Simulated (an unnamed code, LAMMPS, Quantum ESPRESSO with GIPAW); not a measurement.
# From 11B NMR to local structure in Si2Al4B6Ca2Na4O23

The model is an aluminoborosilicate glass of 41 atoms, Si2Al4B6Ca2Na4O23, relaxed by DFT. Its 11B parameters were calculated by GIPAW (PBE, shifts against BF3·OEt2), field gradients by PAW.

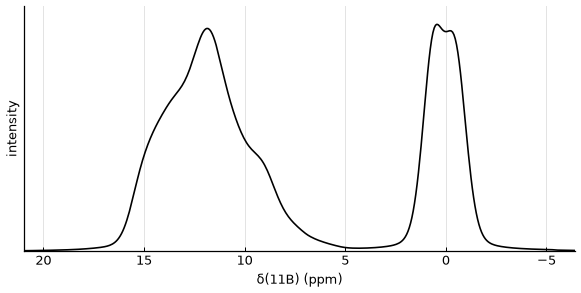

Simulated spectrum: 11B fast MAS, 16.4 T (224.1 MHz), central transition to second order, lines broadened by 1.2 ppm; rigid lattice, with dipolar and J couplings and satellite transitions left out. Well-separated maxima, weaker and overlapping ones left out (ppm: height): 11.9: 0.98, 0.4: 1.00.

```csv
line,δ_iso (ppm),span on the shift scale (ppm),|C_Q| (MHz),η_Q
1,16.4,5.1,2.47,0.06
2,15.1,39.8,2.30,0.33
3,14.9,73.6,2.22,0.80
4,12.9,44.0,2.36,0.53
5,0.9,15.7,0.59,0.93
6,-0.1,12.1,0.79,0.61
```

Which structural unit stands behind each line?

In the model: B[3]: lines 1, 2, 3, 4; B[4]: lines 5, 6. The classes stand apart in shift or in quadrupolar coupling.

```
atom  surroundings                                   further  mean bond (Å)  bridge angle (°)  δ_iso (ppm)
 B10          B[3]                                 next 3 Al          1.381               131         16.4
  B8          B[3]                            next 1 Al, 1 B          1.384               150         15.1
 B12          B[3]  next 2 Al, 1 Si (an anion bridges three)          1.392               154         14.9
  B9          B[3]                                 next 2 Si          1.374               147         12.9
  B7          B[4]                      next 1 Al, 2 B, 1 Si          1.493               129          0.9
 B11          B[4]                      next 2 Al, 1 B, 1 Si          1.483               131         -0.1
```

Higher coordination shields B: the mean shift drops by 14 ppm for each further neighbour. Planar BO3 has the far larger coupling (P_Q 2.4 against 0.8 MHz), which broadens its line and pulls it towards the narrow BO4 line, the more so the weaker the magnet. The shares of structural units belong to this one small cell, cooled at 50 K/ps, and are not those of a real glass; strain and the lack of motion tend to raise C_Q of tetrahedral and modifier sites. The response used a single k-point, (¼, ¼, ¼). In tests on three oxide cells of about 25 atoms that left errors of 1 to 3.5 ppm on Si and Al, under 1 ppm on B, Li and H and 5 to 12 ppm on O (r.m.s., against a shifted 2×2×2 mesh); other nuclei were not tested. Spans missed by up to 10 ppm on Si and Al and by tens of ppm on O, so none are given for anions. The reference line of 11B has a scatter of 0.19 ppm.

Measured cost of this study's runs, whether or not they are used above (PBE, Na4Ca2Al4Si2B6O23, 41 atoms), on shared hosts:

| program | run | k-mesh | cutoff | hardware | wall time |
| --- | --- | --- | --- | --- | --- |
| unnamed code | SCF and fields at the nuclei | 2×2×2 | 420 eV | 4 threads of Arm Neoverse V2 | 23 s |

Each time is that of one step. Some steps read the files of earlier runs, which need not all be listed here.

[Logs are printed without paths, hosts, clocks, repeated set-up lines and the standing remarks that a program may print on its own settings, such as how far it seeks lower states.]

[Hosts, paths, dates, database ids (printed as entryN), source tags and the programs' standing remarks are cut or masked in the printed files.]

[Where a shifted k mesh is named, it is that of the shielding runs; field gradients and relaxations by the unnamed code can have run on the unshifted mesh.]

[This study's Quantum ESPRESSO runs used a patched development version (8.0dev).]
